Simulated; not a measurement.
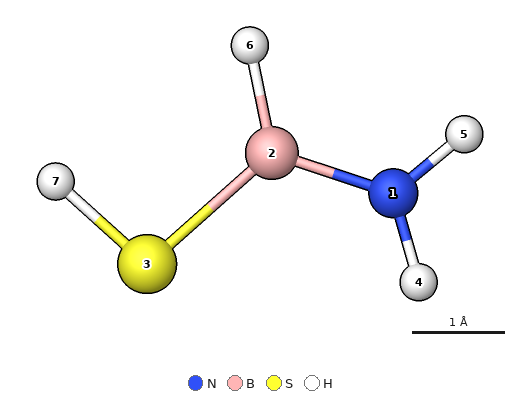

*The structure (ball-and-stick view, seen on its broad side; atoms are numbered from 1 in the order of the input).*

Single-point calculation of BNH4S

System: BNH4S, multiplicity 3.
Method: HF/def2-SVPD, UHF.

The geometry is that of the parent species in another charge or spin state. The geometry comes from this level: PBE0-D4/def2-TZVP.

## Input
```yaml
basis:
  gaussian:
    orbitals: def2-SVPD
crystal:
  periodic: [false, false, false]
  atoms:
    - {symbol: "N", position_ang: [-0.919200, 0.393200, -0.612100]}
    - {symbol: B, position_ang: [0.157000, 0.144300, 0.234100]}
    - {symbol: S, position_ang: [1.088800, -1.407600, 0.086000]}
    - {symbol: H, position_ang: [-1.235600, -0.240300, -1.326500]}
    - {symbol: H, position_ang: [-1.454400, 1.241200, -0.555600]}
    - {symbol: H, position_ang: [0.466100, 0.952200, 1.056600]}
    - {symbol: H, position_ang: [1.958600, -1.151000, 1.071800]}
magnetization:
  spin_polarized: true
  initial_magnetization: 2
hamiltonian:
  xc: hf
accuracy: high
output:
  orbitals: {seedname: orbitals}
```

Run on 1 thread of Arm Neoverse V1, 24 GiB of memory available, shared host.

Run as:
```bash
dft run in.yaml --threads 1 --pin off --max-ram 2610MiB --events-out events.jsonl --progress --plain --runs-dir runs
```

## Output
```
Functional definition: HF
  name "HF"
  exchange = exact_x
  correlation = 0
2007 factors; integrals over basis functions are off by at most 3.3e-9 eV
mean field evaluation 1: about -13022.4812 eV, gradient 2.3e1 eV
mean field evaluation 2: about -13022.5493 eV, gradient 2.3e1 eV
mean field evaluation 4: about -13025.4442 eV, gradient 3.1e0 eV
mean field evaluation 8: about -13025.5685 eV, gradient 5.2e-1 eV
mean field evaluation 16: about -13025.5970 eV, gradient 1.9e-8 eV
mean field evaluation 32: about -13025.2134 eV, gradient 4.9e0 eV
mean field evaluation 64: about -13025.4052 eV, gradient 2.3e0 eV
mean field evaluation 96: about -13021.5701 eV, gradient 1.4e1 eV
mean field evaluation 128: about -13023.4209 eV, gradient 1.6e1 eV
mean field evaluation 160: about -13023.2416 eV, gradient 2.3e0 eV
mean field evaluation 192: about -13023.9394 eV, gradient 5.4e0 eV
mean field evaluation 224: about -13025.6803 eV, gradient 8.7e-1 eV
mean field evaluation 256: about -13023.8078 eV, gradient 6.7e0 eV
mean field evaluation 288: about -13025.1797 eV, gradient 4.6e0 eV
mean field evaluation 320: about -13025.7772 eV, gradient 2.1e-1 eV
mean field evaluation 352: about -13024.9923 eV, gradient 1.5e0 eV
mean field evaluation 384: about -13004.7983 eV, gradient 3.1e1 eV
mean field -13025.78329268 eV, -478.6887068128 hartree, gradient 6.0e-8 eV, S^2 2.023090; 6 other end points of the search recorded, 0 dependent functions left out
reference -13025.78329268 eV, -478.6887068128 hartree; 17, 15 occupied and 82, 84 virtual orbitals, 2007 factors
Total energy: -13025.78329268 eV, -478.6887068128 hartree
```

## Results in brief

| quantity | value |
| --- | --- |
| outcome | converged |
| total energy | −478.688707 hartree |
| basis functions | 99 |
| ⟨S²⟩ | 2.023 |
| SCF solution under orbital rotations | stable |
| HOMO (either spin) | −3.66 eV |
| LUMO (either spin) | −1.38 eV |
| wall time | 20 s |
| peak memory | 0.41 GiB |
